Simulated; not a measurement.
# Run report: CH8OSn, geometry relaxation (part 2 of 2)

CH8OSn; RKS revPBE-D4/def2-mTZVP. The input holds or restrains some coordinates. It belongs to a series of runs on one base structure; here: pulled along the bonds that form and break, towards end A.

Geometry of the input (Å):
```
Sn -0.5398  1.1802  0.0480
O  -0.0165  -0.5018  1.6743
H  -1.5747  1.2500  -1.3441
H  -1.4798  1.9417  1.2627
H  0.8767  2.1216  -0.1320
H  0.3254  -0.9229  0.5187
C  0.3894  -0.9547  -0.8769
H  0.5176  -0.5883  2.4628
H  1.1934  -1.6662  -0.6760
H  0.7748  -0.3460  -1.6950
H  -0.4664  -1.5136  -1.2425
```

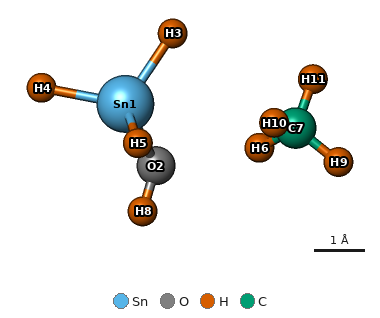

Figure 1. The geometry at step 12 of the log (ball-and-stick view, seen at a tilt; atoms are numbered from 1 in the order of the input).

Trajectory as extended XYZ, continued:
```
11
Properties=species:S:1:pos:R:3:forces:R:3 step=4 energy=-9045.35022
Sn   -0.5915    1.4116    0.4123    1.5325  -1.8243  -1.7954
O    -0.2593   -0.1003    1.8606    0.3147  -0.4019   0.5960
H    -1.5243    1.2203   -1.2549    0.6856  -0.3081   1.3262
H    -1.6175    2.0480    1.4093   -1.7778   1.4781   1.6768
H     0.8817    2.1271   -0.1245    0.0775   0.1010   0.2134
H     0.4199   -1.0551    0.0092   -0.8363   1.4769   1.2238
C     0.5310   -1.2999   -1.0230   -1.3859   3.3444  -0.6958
H     0.5065   -0.5103    2.3956   -0.9687   1.2538  -1.6302
H     1.3441   -1.8598   -0.7533    2.2905  -2.8031  -1.0815
H     0.7815   -0.3806   -1.6484    0.0624  -1.0608   0.7562
H    -0.4719   -1.6009   -1.2828    0.0055  -1.2561  -0.5894
11
Properties=species:S:1:pos:R:3:forces:R:3 step=5 energy=-9046.49408
Sn   -0.6179    1.4674    0.4744    0.6058  -0.7486  -0.5182
O    -0.3460   -0.0221    1.8681    0.7892  -0.6772   0.6323
H    -1.4436    1.1692   -1.0869    0.2216  -0.2995   0.6113
H    -1.7194    2.1801    1.4851   -0.5381   0.8153   0.4709
H     0.8838    2.1447   -0.0714   -0.0343   0.1155   0.3094
H     0.4109   -1.0229   -0.0170   -0.3974   0.5221   0.7182
C     0.5547   -1.3541   -1.0314   -0.4342   2.1570  -0.2022
H     0.5033   -0.4279    2.2504   -1.1848   1.0809  -1.2225
H     1.3927   -1.9885   -0.8745    0.6880  -1.3197  -0.8336
H     0.8102   -0.4452   -1.6487    0.0613  -0.8406   0.3506
H    -0.4287   -1.7007   -1.3479    0.2230  -0.8052  -0.3162
11
Properties=species:S:1:pos:R:3:forces:R:3 step=6 energy=-9047.05469
Sn   -0.6429    1.4835    0.5166    0.0512  -0.1189   0.2044
O    -0.4195   -0.0340    1.8680    1.1938  -0.4214   0.3000
H    -1.4316    1.0410   -0.9706    0.0318  -0.1710   0.2068
H    -1.7326    2.3740    1.4966   -0.0006   0.3059  -0.0448
H     0.8758    2.1947    0.0579   -0.0749   0.0050   0.2003
H     0.3982   -1.0263   -0.0029   -0.0938  -0.0133   0.2029
C     0.5699   -1.3625   -1.0247    0.0830   0.6750  -0.3759
H     0.5151   -0.3361    2.1085   -1.3424   0.6891  -0.6145
H     1.3978   -2.0760   -0.9921   -0.0535  -0.2478  -0.2797
H     0.8469   -0.4840   -1.6551   -0.0311  -0.4752   0.2411
H    -0.3769   -1.7744   -1.4023    0.2363  -0.2275  -0.0406
11
Properties=species:S:1:pos:R:3:forces:R:3 step=7 energy=-9047.19899
Sn   -0.6719    1.4705    0.5444   -0.1237   0.1167   0.2796
O    -0.4379   -0.0741    1.8593    1.2692  -0.0251   0.1599
H    -1.4528    0.8966   -0.8883    0.0144  -0.0100   0.1130
H    -1.7011    2.5505    1.4279    0.0473  -0.0152  -0.0817
H     0.8617    2.1961    0.1809   -0.0311  -0.0737   0.0306
H     0.3833   -1.1131    0.0170   -0.0050  -0.0569  -0.0008
C     0.5750   -1.3569   -1.0322    0.1818  -0.0876  -0.4645
H     0.5380   -0.2288    2.0572   -1.3160   0.2828  -0.2665
H     1.3847   -2.1045   -1.0909   -0.1031   0.1198  -0.0285
H     0.8667   -0.4533   -1.6093   -0.0826  -0.3329   0.2230
H    -0.3454   -1.7830   -1.4660    0.1489   0.0820   0.0358
11
Properties=species:S:1:pos:R:3:forces:R:3 step=8 energy=-9047.19716 accepted=F
Sn   -0.6745    1.4606    0.5335   -0.0770   0.0251   0.2718
O    -0.3981   -0.0843    1.8388    1.6463   0.2143   0.4660
H    -1.4757    0.8421   -0.8593   -0.0041  -0.0070   0.0350
H    -1.7007    2.5636    1.3827    0.0235   0.0400  -0.0180
H     0.8730    2.1504    0.1734   -0.0356  -0.0167  -0.0113
H     0.3233   -1.2840    0.0343    0.0415   0.0070  -0.1593
C     0.5623   -1.3672   -1.0361    0.0918   0.0233  -0.5154
H     0.5705   -0.0702    2.1568   -1.6995  -0.0150  -0.5314
H     1.3704   -2.1067   -1.1798   -0.0903   0.1619   0.0230
H     0.8863   -0.3825   -1.4623   -0.1725  -0.6127   0.2779
H    -0.3366   -1.7218   -1.5821    0.2760   0.1798   0.1618
11
Properties=species:S:1:pos:R:3:forces:R:3 step=9 energy=-9047.23458
Sn   -0.6846    1.4666    0.5507   -0.0463  -0.0213   0.2541
O    -0.4313   -0.0796    1.8590    0.4786   0.1505   0.0477
H    -1.4949    0.8331   -0.8318   -0.0312   0.0267   0.0360
H    -1.6772    2.5986    1.4033    0.0372  -0.0033  -0.0316
H     0.8709    2.1139    0.1505   -0.0299  -0.0026   0.0133
H     0.3556   -1.1446    0.0136   -0.0406  -0.0194   0.1803
C     0.5795   -1.3425   -1.0331    0.1636  -0.1531  -0.5488
H     0.5277   -0.1943    2.0671   -0.5485   0.1223  -0.0918
H     1.3866   -2.0872   -1.1022   -0.0274   0.0413  -0.0174
H     0.8919   -0.4214   -1.5585   -0.0426  -0.1865   0.1319
H    -0.3240   -1.7428   -1.5187    0.0871   0.0453   0.0263
11
Properties=species:S:1:pos:R:3:forces:R:3 step=10 energy=-9047.24793
Sn   -0.6768    1.4561    0.5515   -0.0955   0.0217   0.2500
O    -0.4218   -0.0956    1.8518    0.1523   0.2218  -0.0330
H    -1.5381    0.8279   -0.8002   -0.0151   0.0116   0.0257
H    -1.6307    2.6181    1.4094    0.0310   0.0022  -0.0178
H     0.8759    2.0879    0.1198   -0.0174  -0.0180   0.0064
H     0.2808   -1.1871   -0.0120   -0.0657  -0.0158   0.2881
C     0.5740   -1.3463   -1.0453    0.2076  -0.2491  -0.5667
H     0.5155   -0.1321    2.1362   -0.1976   0.0213  -0.0238
H     1.4165   -2.0519   -1.0872   -0.0058   0.0180   0.0108
H     0.8789   -0.4033   -1.5244   -0.0216  -0.0631   0.0498
H    -0.2741   -1.7738   -1.5996    0.0278   0.0494   0.0104
11
Properties=species:S:1:pos:R:3:forces:R:3 step=11 energy=-9047.25594
Sn   -0.6856    1.4394    0.5494   -0.0628   0.0146   0.2490
O    -0.4199   -0.1212    1.8374    0.3739   0.2634   0.1094
H    -1.5913    0.7998   -0.7650   -0.0185   0.0117   0.0268
H    -1.5865    2.6413    1.4144    0.0292  -0.0118  -0.0230
H     0.8683    2.0351    0.0728   -0.0223  -0.0054   0.0046
H     0.2910   -1.2033   -0.0300   -0.0696  -0.0227   0.3526
C     0.5867   -1.3431   -1.0637    0.1721  -0.2967  -0.5960
H     0.4708   -0.0527    2.2554   -0.4388  -0.0242  -0.1710
H     1.4139   -2.0653   -1.1191   -0.0099   0.0048   0.0158
H     0.9183   -0.3974   -1.5117    0.0087   0.0305   0.0036
H    -0.2656   -1.7326   -1.6401    0.0379   0.0358   0.0283
11
Properties=species:S:1:pos:R:3:forces:R:3 step=12 energy=-9047.27153
Sn   -0.6889    1.4199    0.5407   -0.0605  -0.0181   0.2678
O    -0.3984   -0.1492    1.8131    0.0422   0.2722  -0.0152
H    -1.6680    0.7718   -0.7112   -0.0086  -0.0041   0.0040
H    -1.5231    2.6584    1.4212    0.0156  -0.0052  -0.0006
H     0.8494    1.9894   -0.0040    0.0040   0.0052  -0.0127
H     0.3385   -1.2376   -0.0400   -0.0557  -0.0164   0.3656
C     0.6100   -1.3411   -1.0844    0.2004  -0.2166  -0.5248
H     0.3634    0.0353    2.3993   -0.1221  -0.0185  -0.0509
H     1.4031   -2.0953   -1.1834   -0.0010  -0.0043  -0.0062
H     0.9794   -0.3893   -1.4890    0.0087   0.0095   0.0014
H    -0.2655   -1.6624   -1.6623   -0.0230  -0.0038  -0.0283
11
Properties=species:S:1:pos:R:3:forces:R:3 step=13 energy=-9047.24987 accepted=F
Sn   -0.6854    1.4052    0.5310   -0.0803  -0.0246   0.2388
O    -0.3732   -0.1711    1.7899    0.9429   0.7235   1.1137
H    -1.7184    0.7447   -0.6722    0.0172   0.0230   0.0049
H    -1.4675    2.6634    1.4356    0.0162  -0.0227  -0.0077
H     0.8361    1.9654   -0.0714   -0.0125  -0.0043  -0.0142
H     0.3889   -1.2729   -0.0471   -0.0486  -0.0262   0.3146
C     0.6280   -1.3423   -1.1036    0.2021  -0.1863  -0.4953
H     0.2485    0.1198    2.5375   -1.0051  -0.4761  -1.1500
H     1.3945   -2.1187   -1.2509   -0.0454   0.0472  -0.0166
H     1.0204   -0.3841   -1.4745    0.0027  -0.0515   0.0082
H    -0.2717   -1.6093   -1.6743    0.0108  -0.0021   0.0037
11
Properties=species:S:1:pos:R:3:forces:R:3 step=14 energy=-9047.27886
Sn   -0.6918    1.4136    0.5306   -0.0466  -0.0286   0.2626
O    -0.3915   -0.1591    1.7972   -0.0011   0.2765  -0.0689
H    -1.7054    0.7626   -0.6936    0.0050   0.0104   0.0196
H    -1.4820    2.6621    1.4385   -0.0002  -0.0085  -0.0123
H     0.8320    1.9852   -0.0587   -0.0143  -0.0199  -0.0009
H     0.3858   -1.2739   -0.0297   -0.0595  -0.0182   0.3126
C     0.6253   -1.3433   -1.0860    0.1651  -0.2140  -0.5236
H     0.2935    0.0701    2.4557   -0.0641  -0.0118  -0.0082
H     1.3960   -2.1135   -1.2354   -0.0174   0.0147  -0.0110
H     1.0107   -0.3854   -1.4615    0.0116  -0.0081   0.0056
H    -0.2727   -1.6184   -1.6572    0.0217   0.0075   0.0243
11
Properties=species:S:1:pos:R:3:forces:R:3 step=15 energy=-9047.28157
Sn   -0.6876    1.4073    0.5320   -0.0422  -0.0513   0.2248
O    -0.3606   -0.1675    1.7895    0.2071   0.3937   0.2460
H    -1.7262    0.7630   -0.6732    0.0057  -0.0178   0.0007
H    -1.4788    2.6592    1.4331    0.0307   0.0010   0.0179
H     0.8300    1.9574   -0.0911   -0.0228   0.0122   0.0119
H     0.4152   -1.2857   -0.0331   -0.0466  -0.0276   0.2931
C     0.6339   -1.3422   -1.0952    0.1464  -0.2201  -0.5361
H     0.2341    0.1087    2.5258   -0.2956  -0.1233  -0.3126
H     1.3849   -2.1275   -1.2723   -0.0442   0.0428  -0.0002
H     1.0357   -0.3858   -1.4588    0.0039  -0.0267   0.0061
H    -0.2805   -1.5869   -1.6567    0.0577   0.0170   0.0484
11
Properties=species:S:1:pos:R:3:forces:R:3 step=16 energy=-9047.29169
Sn   -0.6798    1.4008    0.5235   -0.0414  -0.0526   0.2523
O    -0.3009   -0.1646    1.7761   -0.0354   0.2620  -0.0381
H    -1.7271    0.7352   -0.6628    0.0042   0.0023   0.0054
H    -1.4583    2.6367    1.4572    0.0065  -0.0002   0.0041
H     0.8094    1.9883   -0.1274    0.0035  -0.0006  -0.0083
H     0.4747   -1.2974   -0.0360   -0.0406  -0.0185   0.3571
C     0.6440   -1.3461   -1.1056    0.1402  -0.1981  -0.5239
H     0.1132    0.1537    2.6022   -0.0496  -0.0092  -0.0406
H     1.3412   -2.1658   -1.3256    0.0045  -0.0255  -0.0108
H     1.0858   -0.4104   -1.4707    0.0147   0.0410  -0.0055
H    -0.3022   -1.5304   -1.6310   -0.0067  -0.0006   0.0084
11
Properties=species:S:1:pos:R:3:forces:R:3 step=17 energy=-9047.25198 accepted=F
Sn   -0.6631    1.3919    0.5237   -0.0245  -0.0481   0.1794
O    -0.2101   -0.1621    1.7684    0.2269   0.9409   1.6452
H    -1.7316    0.7249   -0.6425   -0.0201  -0.0139  -0.0204
H    -1.4515    2.6115    1.4716    0.0416  -0.0031   0.0161
H     0.7974    1.9865   -0.1871   -0.0221   0.0087   0.0316
H     0.5421   -1.3122   -0.0416   -0.0146  -0.0437   0.3164
C     0.6561   -1.3475   -1.1203    0.1044  -0.2324  -0.5336
H    -0.0448    0.2062    2.7075   -0.3081  -0.6922  -1.6957
H     1.3002   -2.1991   -1.3912   -0.0593   0.0522   0.0255
H     1.1304   -0.4270   -1.4856   -0.0049   0.0177  -0.0104
H    -0.3251   -1.4730   -1.6028    0.0808   0.0140   0.0458
11
Properties=species:S:1:pos:R:3:forces:R:3 step=18 energy=-9047.29386
Sn   -0.6913    1.3913    0.5171    0.0291  -0.0317   0.2799
O    -0.2780   -0.1650    1.7716    0.0003   0.3147   0.1003
H    -1.7500    0.7286   -0.6605   -0.0093   0.0051   0.0171
H    -1.4347    2.6295    1.4769   -0.0219  -0.0112  -0.0150
H     0.7895    1.9809   -0.1520   -0.0049  -0.0057  -0.0208
H     0.5206   -1.2920   -0.0340   -0.0178  -0.0315   0.3405
C     0.6582   -1.3441   -1.1086    0.1271  -0.2012  -0.5422
H     0.0536    0.1753    2.6300   -0.1019  -0.0742  -0.1946
H     1.3114   -2.1957   -1.3524   -0.0382   0.0324   0.0106
H     1.1324   -0.4255   -1.4808   -0.0058  -0.0021   0.0016
H    -0.3117   -1.4833   -1.6073    0.0435   0.0054   0.0226
11
Properties=species:S:1:pos:R:3:forces:R:3 step=19 energy=-9047.29071 accepted=F
Sn   -0.6665    1.3940    0.5195   -0.1205  -0.0748   0.2065
O    -0.2460   -0.1675    1.7660    0.0970   0.5134   0.4927
H    -1.7688    0.7311   -0.6190    0.0153  -0.0032  -0.0333
H    -1.4433    2.6138    1.4780    0.0643   0.0110   0.0078
H     0.7873    1.9815   -0.2109   -0.0215  -0.0105   0.0432
H     0.5712   -1.2929   -0.0325   -0.0009  -0.0549   0.3026
C     0.6716   -1.3427   -1.1125    0.0969  -0.2290  -0.5761
H    -0.0366    0.1813    2.6686   -0.1407  -0.2435  -0.5568
H     1.2811   -2.2218   -1.3862   -0.0959   0.1300   0.0494
H     1.1727   -0.4389   -1.4910   -0.0359  -0.0568   0.0041
H    -0.3225   -1.4378   -1.5800    0.1420   0.0183   0.0599
11
Properties=species:S:1:pos:R:3:forces:R:3 step=20 energy=-9047.29674
Sn   -0.6830    1.3917    0.5172    0.0012  -0.0554   0.2622
O    -0.2504   -0.1610    1.7694   -0.0483   0.2824  -0.0037
H    -1.7578    0.7243   -0.6436   -0.0060   0.0046   0.0048
H    -1.4289    2.6262    1.4790   -0.0069  -0.0034  -0.0036
H     0.7853    1.9799   -0.1779   -0.0009  -0.0001  -0.0113
H     0.5276   -1.3033   -0.0356   -0.0131  -0.0340   0.3456
C     0.6617   -1.3444   -1.1109    0.1152  -0.1754  -0.5157
H     0.0085    0.1805    2.6488   -0.0461  -0.0335  -0.0847
H     1.3048   -2.1990   -1.3659   -0.0147   0.0109   0.0032
H     1.1428   -0.4259   -1.4733    0.0014   0.0010  -0.0035
H    -0.3105   -1.4688   -1.6071    0.0181   0.0028   0.0066
```

The revPBE-D4/def2-mTZVP relaxation behind this (11 atoms in its input) took 35 s (wall time) on 2 threads of Intel Xeon at 2.8 GHz (Skylake/Cascade Lake), with a peak memory of 0.21 GiB. The command was `dft run input.yaml --threads 2 --pin off --max-ram 3072MiB --backend cpu --events-out ev --progress --plain --runs-dir out`. The host was shared, so the time is rough. The program was a development build.
